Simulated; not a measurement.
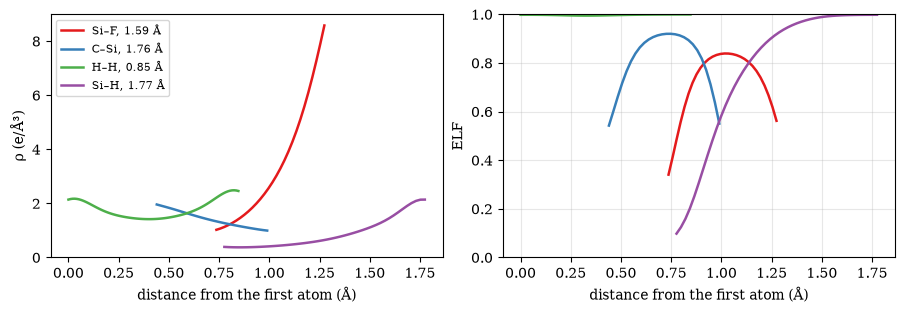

*CH4F2Si2···H2. Electron density and ELF along straight lines between neighbouring atoms. The curves leave out the atomic cores.*

A transition-state structure; geometry: PBE0-D4/def2-TZVP.

The calculation used RKS PBE0-D4/def2-TZVPP.

```yaml
atoms:
  - { symbol: Si, position_ang: [-0.0164, -1.1264, -0.7687] }
  - { symbol: Si, position_ang: [1.0161, 0.8198, -0.1372] }
  - { symbol: C, position_ang: [-0.8714, -0.7499, 0.7215] }
  - { symbol: H, position_ang: [-0.6224, 1.2662, 0.3762] }
  - { symbol: F, position_ang: [-0.8733, -0.8584, -2.0867] }
  - { symbol: F, position_ang: [0.8642, -2.4085, -1.1101] }
  - { symbol: H, position_ang: [-0.3372, 2.0291, 0.1478] }
  - { symbol: H, position_ang: [1.5686, 0.8248, 1.2364] }
  - { symbol: H, position_ang: [1.5861, 2.0159, -0.8400] }
  - { symbol: H, position_ang: [-1.9545, -0.8451, 0.8018] }
  - { symbol: H, position_ang: [-0.3598, -0.9675, 1.6591] }
```

What can be read from the curves?

Si–F (1.59 Å): ρ is about 1.2 e/Å³ halfway; the ELF peaks at about 0.85 in the valence shell of F, 0.6 Å from its nucleus, and is about 0.55 at the midpoint.
C–Si (1.76 Å): ρ at the midpoint is about 1.1 e/Å³; the ELF peaks at about 0.90 between the atoms, as expected for a covalent bond.
H4···H7 (0.85 Å): the density falls to about 1.4 e/Å³ on the way; the ELF is about 1 at the midpoint.
Si2···H4 (1.77 Å): the density falls to about 0.38 e/Å³ on the way; the ELF climbs to about 1 towards the hydrogen, as it does in any bond to H.

The PBE0-D4/def2-TZVPP run behind this (11 atoms in its input) took 0.8 s of wall time on 8 threads of AMD EPYC 9R45. Launch command: `dft run in.yaml --threads 8 --pin off --events-out ev --progress --plain --max-ram 19148MiB`. The host was shared, so the time is rough. The program was a development build.
